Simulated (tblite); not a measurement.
**Energy and gradient calculation of CH$_{5}$ClNSi (charge +1)**

CH$_{5}$ClNSi, charge +1, computed with GFN2-xTB, R-SCC (tblite 0.8.0).

The geometry is that of the parent species in another charge or spin state. The geometry comes from this level: PBE0-D4/def2-TZVP.

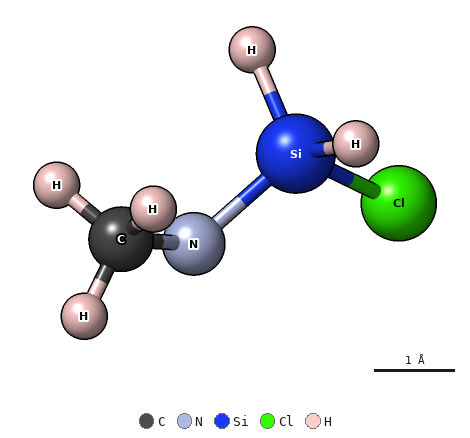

Fig. 1: The input geometry (ball-and-stick view, seen at a tilt). Bond lengths as drawn: Cl–Si 2.04 Å, C–H 1.09 to 1.10 Å, C–N 1.42 Å, H–Si 1.49 Å and N–Si 1.73 Å.

Input file (run.py)
```python
import json
import numpy as np
from ase.io.zmatrix import parse_zmatrix
from tblite.ase import TBLite
from ase.units import Debye

atoms = parse_zmatrix("""
C
N 1 1.421274
Si 2 1.730376 1 121.04
Cl 3 2.044195 2 109.17388 1 168.69075
H 1 1.099673 2 115.57032 3 -31.34608
H 1 1.103054 5 106.39952 2 -119.72903
H 1 1.094507 5 109.49116 6 -114.16251
H 3 1.48532 2 109.15056 1 -73.29707
H 3 1.48595 8 110.87503 2 -123.38707
""")
start = atoms.get_positions()

atoms.calc = TBLite(method="GFN2-xTB", charge=1, multiplicity=1, verbosity=0)
print(f"Potential energy: {atoms.get_potential_energy():.6f} eV")
print(f"Dipole: {np.linalg.norm(atoms.get_dipole_moment()) / Debye:.4f} D")
print("Charges:", np.round(atoms.get_charges(), 4))
print("Forces (eV/angstrom):")
for a, F in zip(atoms, atoms.get_forces()):
    print(f"{a.symbol:<2} {F[0]:11.6f} {F[1]:11.6f} {F[2]:11.6f}")
json.dump(dict(energy=atoms.get_potential_energy(), forces=atoms.get_forces().tolist(), dipole=atoms.get_dipole_moment().tolist(), charges=atoms.get_charges().tolist(),
               symbols=atoms.get_chemical_symbols(), start=start.tolist(), final=atoms.positions.tolist()), open("results.json", "w"))
```

Run on 1 thread of Arm Neoverse V1, 24 GiB of memory available, shared host.

Launched with:
```bash
python run.py
```

Log
```
Potential energy: -364.104528 eV
Dipole: 8.3976 D
Charges: [-0.0712 -0.117   0.5111 -0.0182  0.1351  0.198   0.1778  0.1077  0.0766]
Forces (eV/angstrom):
C     1.579411   -0.161861    0.070866
N    -2.459333    1.198071   -0.185172
Si    1.367287   -0.218987    0.465086
Cl   -0.654948    0.159181   -0.169993
H     0.146574   -0.099754   -0.050345
H     0.001040   -0.202083   -0.014833
H     0.135525   -0.188739   -0.041125
H    -0.120808   -0.268930    0.142630
H     0.005252   -0.216898   -0.217114
```

Results in brief

- outcome: converged
- total energy: −13.380595 hartree
- largest force: 2.742 eV/Å
- wall time: 0.64 s
- peak memory: 0.089 GiB
